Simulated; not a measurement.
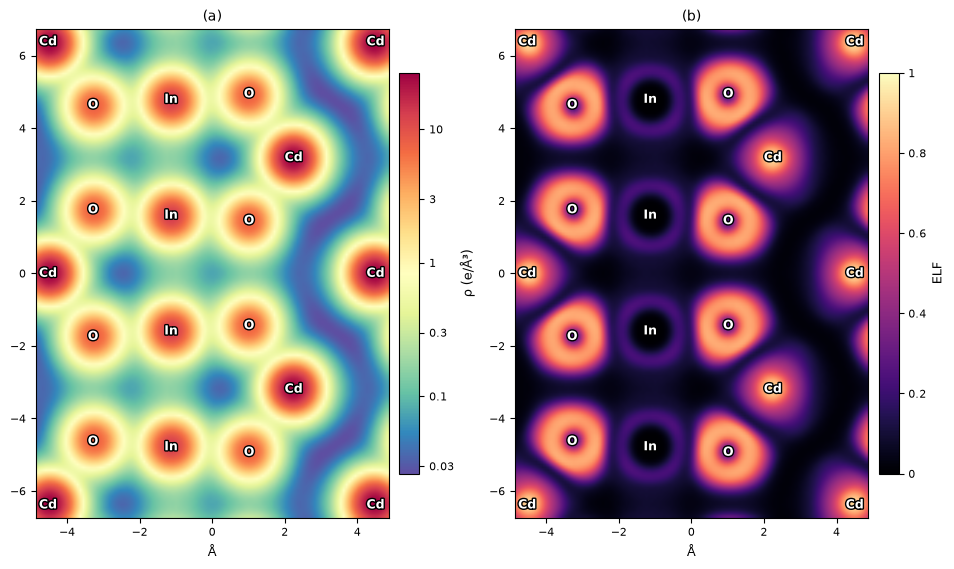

CdIn2O4. (a) valence charge density (pseudo); (b) electron localisation function on the (011) plane of the conventional cell.

Space group Fd-3m; a generated structure, not necessarily the stable one; changed on purpose from its base cell (volume × 0.91, shape and atoms relaxed); computed pressure about 15 GPa in this cell.

Computed with DFT PBE, scalar-relativistic, plane waves, PAW.

What do the fields say about this system?

Answer.
- Atoms in the plane: Cd, In and O.
- Cd–O (2.14 Å): ρ is about 0.56 e/Å³ halfway; the ELF peaks at about 0.85 in the valence shell of O, 0.6 Å from its nucleus, and drops to about 0.10 between the two atoms; no shared electron pair shows on this line.
- In–O (2.16 Å): ρ is about 0.53 e/Å³ halfway; the ELF peaks at about 0.80 in the valence shell of O, 0.6 Å from its nucleus, and is about 0.15 at the midpoint: no localised pair shows between them.
- Between the atoms the lowest density in this plane is 0.03 e/Å³.
- The features right at Cd lie inside the PAW spheres, where the map follows smoothed inner orbitals and isn't to be read closely.

Cost: the PBE relaxation behind this (14 atoms in its input) took 29 s of wall time on one thread of Intel Xeon 6975P-C (Granite Rapids), with a peak memory of 0.63 GiB. The command was `dft run input.yaml --threads 1 --pin off --max-ram 2560MiB --backend cpu --events-out ev --progress --plain --runs-dir out`. The host was shared, and the program was a development build.
